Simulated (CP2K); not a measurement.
# Near-edge X-ray absorption of ketene by TDDFT, part 2 of 2

Where do the core excitations of ketene lie (O K and C K edges), and which settings decide that?

CP2K 2026.2; core excitations of ketene by linear-response TDDFT with core-valence separation.

So far. Step 2 (Geometry): The optimisation converged. Bond lengths (Å): C1–C2 1.316, C2–O3 1.177, C–H 1.087. Step 4 (GW2X correction, O K edge): Against PBEh(45%) in aug-cc-pVTZ, the leading line moves by +3.05 eV, to 530.90 eV.

## Step 6: GW2X correction, C K edge

Level of this step: core excitations by linear-response TDDFT with core-valence separation, all-electron GAPW, PBEh(45%), GW2X correction of the core level (CP2K).

Changed: GW2X switched on. The orbitals of the earlier run with this functional and basis are copied in, so most of the SCF is skipped.

Contents of run.inp:

```
&GLOBAL
  PROJECT mol
  RUN_TYPE ENERGY
  PRINT_LEVEL LOW
  PREFERRED_DIAG_LIBRARY SCALAPACK
&END GLOBAL
&FORCE_EVAL
  &DFT
    BASIS_SET_FILE_NAME EMSL_BASIS_SETS
    POTENTIAL_FILE_NAME POTENTIAL
    AUTO_BASIS RI_XAS MEDIUM
    CHARGE 0
    &MGRID
      CUTOFF 300
      REL_CUTOFF 50
      NGRIDS 5
    &END MGRID
    &QS
      METHOD GAPW
    &END QS
    &POISSON
      PERIODIC NONE
      PSOLVER WAVELET
    &END POISSON
    &SCF
      SCF_GUESS RESTART
      EPS_SCF 1.0E-07
      MAX_SCF 60
    &END SCF
    &XC
      &XC_FUNCTIONAL
        &HYB_GGA_XC_PBEH
          _BETA 0.45
        &END HYB_GGA_XC_PBEH
      &END XC_FUNCTIONAL
      &HF
        FRACTION 0.45
        &MEMORY
          MAX_MEMORY 3000
        &END MEMORY
      &END HF
    &END XC
    &XAS_TDP
      &DONOR_STATES
        DEFINE_EXCITED BY_INDEX
        ATOM_LIST 1 2
        STATE_TYPES 1s 1s
        N_SEARCH 3
        LOCALIZE
      &END DONOR_STATES
      TAMM_DANCOFF T
      N_EXCITED 30
      GRID C 150 200
      &KERNEL
        RI_REGION 3
        &XC_FUNCTIONAL
          &HYB_GGA_XC_PBEH
            _BETA 0.45
          &END HYB_GGA_XC_PBEH
        &END XC_FUNCTIONAL
        &EXACT_EXCHANGE
          FRACTION 0.45
        &END EXACT_EXCHANGE
      &END KERNEL
      &GW2X
      &END GW2X
    &END XAS_TDP
    &LOCALIZE
    &END LOCALIZE
  &END DFT
  &SUBSYS
    &CELL
      ABC 12 12 12
      PERIODIC NONE
    &END CELL
    &TOPOLOGY
      &CENTER_COORDINATES
      &END CENTER_COORDINATES
    &END TOPOLOGY
    &COORD
      C    -0.542837    0.017632   -0.059572
      C     0.764556   -0.023684    0.085684
      O     1.934104   -0.061362    0.213738
      H    -1.048217    0.977023   -0.129503
      H    -1.107607   -0.909609   -0.110348
    &END COORD
    &KIND C
      BASIS_SET aug-cc-pVTZ
      POTENTIAL ALL
    &END KIND
    &KIND O
      BASIS_SET aug-cc-pVTZ
      POTENTIAL ALL
    &END KIND
    &KIND H
      BASIS_SET aug-cc-pVTZ
      POTENTIAL ALL
    &END KIND
  &END SUBSYS
&END FORCE_EVAL
```

Command:

```sh
OMP_NUM_THREADS=2 cp2k.psmp -i run.inp -o run.out
```

Numbers of over 12 decimals in the logs are rounded to 6 here.

What it wrote:

```text
 [... SCF ...]
 Total energy:                                              -152.484615
 [...]
  # Start of calculations for donor state of type 1s for atom   1 of kind C
    The following localized MO(s) have been associated with the donor state(s)
    based on the overlap with the components of a minimal STO basis:
                                             Spin   MO index     overlap(sum)
                                                1          3          1.01033
[...]
4                        0.000001
      Final GW2X shift for this donor MO (eV):   5.619132
    Calculations done:
    First singlet XAS excitation energy (eV):                287.489241
    Ionization potentials for XPS (GW2X):                    295.090377
  !===========================================================================!
  !     End of TDDFPT driven X-rays absorption spectroscopy calculations      !
  !===========================================================================!
 ENERGY| Total FORCE_EVAL ( QS ) energy [hartree]           -151.774380
```

The job ended after 28 s (2 threads of Arm Neoverse V1, shared host; peak memory 2.1 GiB).

The closing ENERGY line (-151.774 Ha) differs from the SCF total energy (-152.485 Ha); it is printed after the GW2X step and isn't used here.

Against PBEh(45%) in aug-cc-pVTZ, the leading lines move by +4.66 eV (C1, to 287.43) and +5.62 eV (C2, to 287.49).

```
atom  GW2X shift (eV)  core ionisation energy (eV)  leading line (eV)  term value (eV)
  C1             4.65                       290.74             287.43             3.31
  C2             5.62                       295.09             287.49             7.60
```

## Step 7: Another functional, O K edge

Changed: functional from PBEh(45%) to BHandHLYP.

Contents of run.inp:

```
&GLOBAL
  PROJECT mol
  RUN_TYPE ENERGY
  PRINT_LEVEL LOW
  PREFERRED_DIAG_LIBRARY SCALAPACK
&END GLOBAL
&FORCE_EVAL
  &DFT
    BASIS_SET_FILE_NAME EMSL_BASIS_SETS
    POTENTIAL_FILE_NAME POTENTIAL
    AUTO_BASIS RI_XAS MEDIUM
    CHARGE 0
    &MGRID
      CUTOFF 300
      REL_CUTOFF 50
      NGRIDS 5
    &END MGRID
    &QS
      METHOD GAPW
    &END QS
    &POISSON
      PERIODIC NONE
      PSOLVER WAVELET
    &END POISSON
    &SCF
      SCF_GUESS ATOMIC
      EPS_SCF 1.0E-07
      MAX_SCF 60
    &END SCF
    &XC
      &XC_FUNCTIONAL
        &HYB_GGA_XC_BHANDHLYP
        &END HYB_GGA_XC_BHANDHLYP
      &END XC_FUNCTIONAL
      &HF
        FRACTION 0.5
        &MEMORY
          MAX_MEMORY 3000
        &END MEMORY
      &END HF
    &END XC
    &XAS_TDP
      &DONOR_STATES
        DEFINE_EXCITED BY_INDEX
        ATOM_LIST 3
        STATE_TYPES 1s
        N_SEARCH 3
        LOCALIZE
      &END DONOR_STATES
      TAMM_DANCOFF T
      N_EXCITED 30
      GRID O 150 200
      &KERNEL
        RI_REGION 3
        &XC_FUNCTIONAL
          &HYB_GGA_XC_BHANDHLYP
          &END HYB_GGA_XC_BHANDHLYP
        &END XC_FUNCTIONAL
        &EXACT_EXCHANGE
          FRACTION 0.5
        &END EXACT_EXCHANGE
      &END KERNEL
    &END XAS_TDP
    &LOCALIZE
    &END LOCALIZE
  &END DFT
  &SUBSYS
    &CELL
      ABC 12 12 12
      PERIODIC NONE
    &END CELL
    &TOPOLOGY
      &CENTER_COORDINATES
      &END CENTER_COORDINATES
    &END TOPOLOGY
    &COORD
      C    -0.542837    0.017632   -0.059572
      C     0.764556   -0.023684    0.085684
      O     1.934104   -0.061362    0.213738
      H    -1.048217    0.977023   -0.129503
      H    -1.107607   -0.909609   -0.110348
    &END COORD
    &KIND C
      BASIS_SET aug-cc-pVTZ
      POTENTIAL ALL
    &END KIND
    &KIND O
      BASIS_SET aug-cc-pVTZ
      POTENTIAL ALL
    &END KIND
    &KIND H
      BASIS_SET aug-cc-pVTZ
      POTENTIAL ALL
    &END KIND
  &END SUBSYS
&END FORCE_EVAL
```

What it wrote:

```text
 [... SCF ...]
 Total energy:                                              -152.570770
 [...]
  # Start of calculations for donor state of type 1s for atom   3 of kind O
    The following localized MO(s) have been associated with the donor state(s)
    based on the overlap with the components of a minimal STO basis:
                                             Spin   MO index     overlap(sum)
                                                1          1          1.00040
    The next best overlap for spin 1 is 0.00000 for MO with index    1
    Mulliken population analysis retricted to the associated MO(s) yields:
                                                  Spin  MO index     charge
                                                     1         1      1.001
    Calculations done:
    First singlet XAS excitation energy (eV):                530.324950
  !===========================================================================!
  !     End of TDDFPT driven X-rays absorption spectroscopy calculations      !
  !===========================================================================!
 ENERGY| Total FORCE_EVAL ( QS ) energy [hartree]           -152.570770
```

Run time: 63 s. Hardware: 2 threads; peak memory 1.9 GiB.

Against PBEh(45%) in aug-cc-pVTZ, the leading line moves by +2.48 eV, to 530.33 eV; the strength of O3's goes from 0.0432 to 0.0459. The next line of O3 over the strength cut lies 3.82 eV higher, against 3.69.

## Step 8: Another functional, C K edge

Changed: functional from PBEh(45%) to BHandHLYP. The orbitals of the earlier run with this functional and basis are copied in, so most of the SCF is skipped.

Contents of run.inp:

```
&GLOBAL
  PROJECT mol
  RUN_TYPE ENERGY
  PRINT_LEVEL LOW
  PREFERRED_DIAG_LIBRARY SCALAPACK
&END GLOBAL
&FORCE_EVAL
  &DFT
    BASIS_SET_FILE_NAME EMSL_BASIS_SETS
    POTENTIAL_FILE_NAME POTENTIAL
    AUTO_BASIS RI_XAS MEDIUM
    CHARGE 0
    &MGRID
      CUTOFF 300
      REL_CUTOFF 50
      NGRIDS 5
    &END MGRID
    &QS
      METHOD GAPW
    &END QS
    &POISSON
      PERIODIC NONE
      PSOLVER WAVELET
    &END POISSON
    &SCF
      SCF_GUESS RESTART
      EPS_SCF 1.0E-07
      MAX_SCF 60
    &END SCF
    &XC
      &XC_FUNCTIONAL
        &HYB_GGA_XC_BHANDHLYP
        &END HYB_GGA_XC_BHANDHLYP
      &END XC_FUNCTIONAL
      &HF
        FRACTION 0.5
        &MEMORY
          MAX_MEMORY 3000
        &END MEMORY
      &END HF
    &END XC
    &XAS_TDP
      &DONOR_STATES
        DEFINE_EXCITED BY_INDEX
        ATOM_LIST 1 2
        STATE_TYPES 1s 1s
        N_SEARCH 3
        LOCALIZE
      &END DONOR_STATES
      TAMM_DANCOFF T
      N_EXCITED 30
      GRID C 150 200
      &KERNEL
        RI_REGION 3
        &XC_FUNCTIONAL
          &HYB_GGA_XC_BHANDHLYP
          &END HYB_GGA_XC_BHANDHLYP
        &END XC_FUNCTIONAL
        &EXACT_EXCHANGE
          FRACTION 0.5
        &END EXACT_EXCHANGE
      &END KERNEL
    &END XAS_TDP
    &LOCALIZE
    &END LOCALIZE
  &END DFT
  &SUBSYS
    &CELL
      ABC 12 12 12
      PERIODIC NONE
    &END CELL
    &TOPOLOGY
      &CENTER_COORDINATES
      &END CENTER_COORDINATES
    &END TOPOLOGY
    &COORD
      C    -0.542837    0.017632   -0.059572
      C     0.764556   -0.023684    0.085684
      O     1.934104   -0.061362    0.213738
      H    -1.048217    0.977023   -0.129503
      H    -1.107607   -0.909609   -0.110348
    &END COORD
    &KIND C
      BASIS_SET aug-cc-pVTZ
      POTENTIAL ALL
    &END KIND
    &KIND O
      BASIS_SET aug-cc-pVTZ
      POTENTIAL ALL
    &END KIND
    &KIND H
      BASIS_SET aug-cc-pVTZ
      POTENTIAL ALL
    &END KIND
  &END SUBSYS
&END FORCE_EVAL
```

What it wrote:

```text
 [... SCF ...]
 Total energy:                                              -152.570770
 [...]
  # Start of calculations for donor state of type 1s for atom   1 of kind C
    The following localized MO(s) have been associated with the donor state(s)
    based on the overlap with the components of a minimal STO basis:
                                             Spin   MO index     overlap(sum)
                                                1          3          1.01040
[...]
Mulliken population analysis retricted to the associated MO(s) yields:
                                                  Spin  MO index     charge
                                                     1         2      1.013
    Calculations done:
    First singlet XAS excitation energy (eV):                283.744117
  !===========================================================================!
  !     End of TDDFPT driven X-rays absorption spectroscopy calculations      !
  !===========================================================================!
 ENERGY| Total FORCE_EVAL ( QS ) energy [hartree]           -152.570770
```

It took 26 s on 2 threads; peak memory 1.9 GiB; 45 s of CPU time.

Against PBEh(45%) in aug-cc-pVTZ, the leading lines move by +1.97 eV (C1, to 284.74) and +1.87 eV (C2, to 283.74); the strength of C1's goes from 0.0371 to 0.0416.

## Step 9: GW2X on another functional, O K edge

Changed: functional from PBEh(45%) to BHandHLYP and GW2X switched on. The orbitals of the earlier run with this functional and basis are copied in, so most of the SCF is skipped.

Contents of run.inp:

```
&GLOBAL
  PROJECT mol
  RUN_TYPE ENERGY
  PRINT_LEVEL LOW
  PREFERRED_DIAG_LIBRARY SCALAPACK
&END GLOBAL
&FORCE_EVAL
  &DFT
    BASIS_SET_FILE_NAME EMSL_BASIS_SETS
    POTENTIAL_FILE_NAME POTENTIAL
    AUTO_BASIS RI_XAS MEDIUM
    CHARGE 0
    &MGRID
      CUTOFF 300
      REL_CUTOFF 50
      NGRIDS 5
    &END MGRID
    &QS
      METHOD GAPW
    &END QS
    &POISSON
      PERIODIC NONE
      PSOLVER WAVELET
    &END POISSON
    &SCF
      SCF_GUESS RESTART
      EPS_SCF 1.0E-07
      MAX_SCF 60
    &END SCF
    &XC
      &XC_FUNCTIONAL
        &HYB_GGA_XC_BHANDHLYP
        &END HYB_GGA_XC_BHANDHLYP
      &END XC_FUNCTIONAL
      &HF
        FRACTION 0.5
        &MEMORY
          MAX_MEMORY 3000
        &END MEMORY
      &END HF
    &END XC
    &XAS_TDP
      &DONOR_STATES
        DEFINE_EXCITED BY_INDEX
        ATOM_LIST 3
        STATE_TYPES 1s
        N_SEARCH 3
        LOCALIZE
      &END DONOR_STATES
      TAMM_DANCOFF T
      N_EXCITED 30
      GRID O 150 200
      &KERNEL
        RI_REGION 3
        &XC_FUNCTIONAL
          &HYB_GGA_XC_BHANDHLYP
          &END HYB_GGA_XC_BHANDHLYP
        &END XC_FUNCTIONAL
        &EXACT_EXCHANGE
          FRACTION 0.5
        &END EXACT_EXCHANGE
      &END KERNEL
      &GW2X
      &END GW2X
    &END XAS_TDP
    &LOCALIZE
    &END LOCALIZE
  &END DFT
  &SUBSYS
    &CELL
      ABC 12 12 12
      PERIODIC NONE
    &END CELL
    &TOPOLOGY
      &CENTER_COORDINATES
      &END CENTER_COORDINATES
    &END TOPOLOGY
    &COORD
      C    -0.542837    0.017632   -0.059572
      C     0.764556   -0.023684    0.085684
      O     1.934104   -0.061362    0.213738
      H    -1.048217    0.977023   -0.129503
      H    -1.107607   -0.909609   -0.110348
    &END COORD
    &KIND C
      BASIS_SET aug-cc-pVTZ
      POTENTIAL ALL
    &END KIND
    &KIND O
      BASIS_SET aug-cc-pVTZ
      POTENTIAL ALL
    &END KIND
    &KIND H
      BASIS_SET aug-cc-pVTZ
      POTENTIAL ALL
    &END KIND
  &END SUBSYS
&END FORCE_EVAL
```

What it wrote:

```text
 [... SCF ...]
 Total energy:                                              -152.570770
 [...]
  # Start of calculations for donor state of type 1s for atom   3 of kind O
    The following localized MO(s) have been associated with the donor state(s)
    based on the overlap with the components of a minimal STO basis:
                                             Spin   MO index     overlap(sum)
                                                1          1          1.00040
[...]
5                        0.006671
      Final GW2X shift for this donor MO (eV):  -0.343845
    Calculations done:
    First singlet XAS excitation energy (eV):                529.981096
    Ionization potentials for XPS (GW2X):                    537.195072
  !===========================================================================!
  !     End of TDDFPT driven X-rays absorption spectroscopy calculations      !
  !===========================================================================!
 ENERGY| Total FORCE_EVAL ( QS ) energy [hartree]           -151.773812
```

Wall time 22 s (2 threads); peak memory 2 GiB.

The closing ENERGY line (-151.774 Ha) differs from the SCF total energy (-152.571 Ha); it is printed after the GW2X step and isn't used here.

Against PBEh(45%) in aug-cc-pVTZ, the leading line moves by +2.13 eV, to 529.98 eV. The next line of O3 over the strength cut lies 3.82 eV higher, against 3.69.

```
atom  GW2X shift (eV)  core ionisation energy (eV)  leading line (eV)  term value (eV)
  O3            -0.34                       537.20             529.98             7.22
```

## Step 10: The O K edge level by level

```csv
level,exact exchange (%),O3 (eV)
PBEh(45%),45,527.85
BHandHLYP,50,530.33
PBEh(45%) + GW2X,45,530.90
BHandHLYP + GW2X,50,529.98
```

Leading lines.

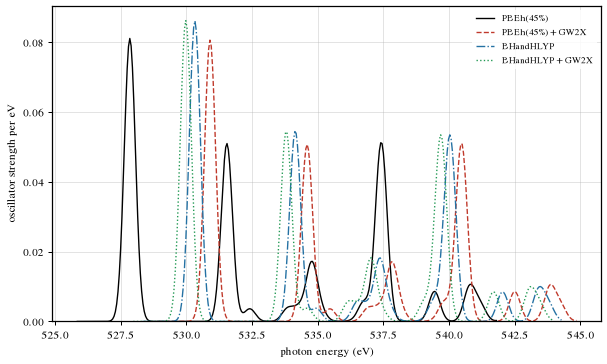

The spectrum at each level.

## Step 11: The C K edge level by level

| level | exact exchange (%) | C1 (eV) | C2 (eV) |
| --- | --- | --- | --- |
| PBEh(45%) | 45 | 282.77 | 281.87 |
| BHandHLYP | 50 | 284.74 | 283.74 |
| PBEh(45%) + GW2X | 45 | 287.43 | 287.49 |

Leading lines.

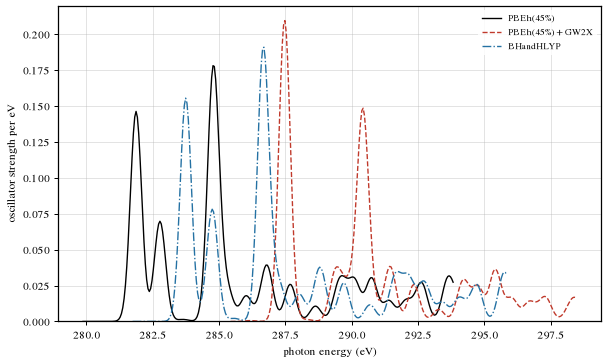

The spectrum at each level.

## Step 12: Summary of results

| Property | Result |
| --- | --- |
| O 1s ionisation energy, PBEh(45%) + GW2X | O3 537.63 eV |
| C 1s ionisation energy, PBEh(45%) + GW2X | C1 290.74 and C2 295.09 eV |
| O K edge, leading lines, PBEh(45%) + GW2X | O3 530.90 eV |
| C K edge, leading lines, PBEh(45%) + GW2X | C1 287.43 eV and C2 287.49 eV |

With GW2X the ionisation energy of O3 follows the functional less (537.63 and 537.20 eV) than the term value does (6.73 and 7.22 eV). At the O K edge the leading line of O3 moves from 527.9 eV (PBEh(45%)) to 530.3 eV (BHandHLYP); with GW2X it lies at 530.9 eV (PBEh(45%)) and 530.0 eV (BHandHLYP). At the C K edge the leading line of C1 moves from 282.8 eV (PBEh(45%)) to 284.7 eV (BHandHLYP); with GW2X it lies at 287.4 eV (PBEh(45%)). At PBEh(45%) + GW2X the leading lines run from C1 (bonded to C and 2 H) to C2 (bonded to C and O) over 0.06 eV. Not shown: PBE at the C K edge, which gave a spurious low root or one that runs against the share of exact exchange. Lines are vertical, at one geometry, with no vibrational structure. GW2X ionisation energies and lines can be off by 1 to 2 eV either way, and a good line position may hide errors that cancel. These values hold no scalar relativity, about 0.4 eV for O 1s. Rydberg lines, and the discretised continuum above threshold, depend on the basis and the box.

[Banner, clock and machine lines of the logs are left out without a mark of their own.]

[Logs are printed without paths, hosts, clocks, repeated set-up lines and the standing remarks that a program may print on its own settings, such as how far it seeks lower states.]

[Hosts, paths, dates, database ids (printed as entryN), source tags and the programs' standing remarks are cut or masked in the printed files.]
